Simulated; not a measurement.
The calculation's input:

```
crystal:
  lattice:
    - [3.8337364699, 0.250524443, 0.2324068919]
    - [1.5919123349, 4.8238734324, 0.3563175908]
    - [1.5280839161, 1.3216715616, 5.238551324]
  atoms:
    - { symbol: Li, position: [0.8758804387, 0.6864309751, 0.5618643611] }
    - { symbol: Li, position: [0.6990495445, 0.5181458876, 0.0842939471] }
    - { symbol: Li, position: [0.199139534, 0.1540543052, 0.447608752] }
    - { symbol: Li, position: [0.5373719701, 0.2367186825, 0.6885008409] }
    - { symbol: Si, position: [-0.0386886215, 1.0075708984, 1.0693984818] }
    - { symbol: "N", position: [0.7690105998, 0.1033964688, 0.3584292618] }
    - { symbol: "N", position: [0.9582365341, 0.2936827826, 0.7899043553] }
basis:
  ecutwfc: 420
kpoints:
  mp_grid: { grid: [6, 6, 4] }
  band_path:
    path:
      - [[0.0, 0.0, 0.0], [0.0, 0.0, -0.5]]
      - [[0.0, -0.5, 0.0], [0.0, 0.0, 0.0], [-0.5, 0.0, 0.0]]
      - [[-0.5, -0.5, -0.5], [0.0, 0.0, 0.0], [-0.5, -0.5, 0.0]]
      - [[-0.5, 0.0, -0.5], [0.0, 0.0, 0.0], [0.0, -0.5, -0.5]]
    npoints: 4
hamiltonian:
  xc: hse06
scf:
  occupations: { method: gaussian, width: 0.02 }
output:
  forces: true
  stress: true
  eigenvalues: true
  populations: true
  dos: { projected: true, de: 0.02 }
  bader: false
  write_density: true
  write_potential: true
  elf: true
  volumetric_format: npy
```

Launched as:

```sh
dft run input.yaml --threads 1 --pin off --max-ram 2560MiB --backend cpu --events-out ev --progress --plain --runs-dir out
```

Below, planes, directions and counts refer to the conventional cell (a = 9.43 Å, b = 3.85 Å, c = 6.01 Å, α = 90.03°, β = 122.59°, γ = 89.96°).

Space group Cm (the run itself found P1); a generated structure, not necessarily the stable one; not relaxed (largest force 0.6 eV/Å).

Theory: DFT HSE06, scalar-relativistic, plane waves, PAW.

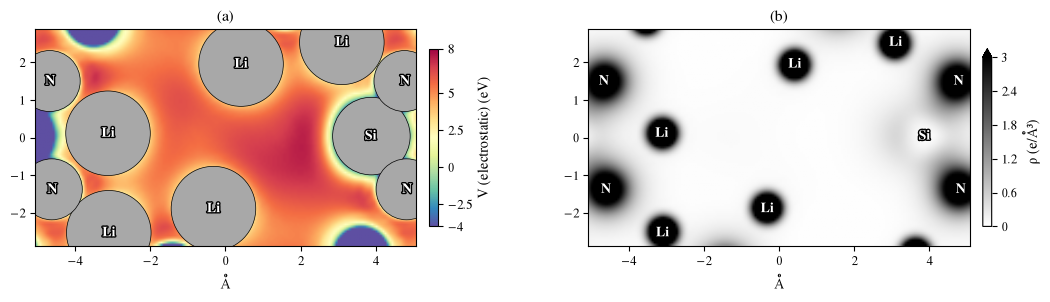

Li4SiN2. (a) electrostatic potential energy of an electron; (b) valence charge density (pseudo) on the (010) plane of the conventional cell. Grey discs cover the atomic cores in the potential map.

In a PAW calculation such maps are meaningful between the atoms, not at the nuclei.

Q: Read the bonding off the picture.

A: The plane passes through Li, Si and N nuclei.
Si–N (1.70 Å): the density is about 1.2 e/Å³ at the midpoint.
Li–N (1.90 Å): ρ at the midpoint is about 0.47 e/Å³.
Li–N (1.96 Å): ρ at the midpoint is about 0.44 e/Å³.
Li–N (2.08 Å): the density is about 0.35 e/Å³ at the midpoint.
Between the atoms the lowest density in this plane is 0.01 e/Å³.
Outside the cores the potential energy rises away from the atoms and is highest about 1.9 Å from the nearest atoms; its zero is arbitrary.

Timing: the HSE06 single point behind this (7 atoms in its input) needed 15 min (wall time) on one thread of Intel Xeon 6975P-C (Granite Rapids), with a peak memory of 2.1 GiB. The host was shared, so the time is rough. The program was a development build.
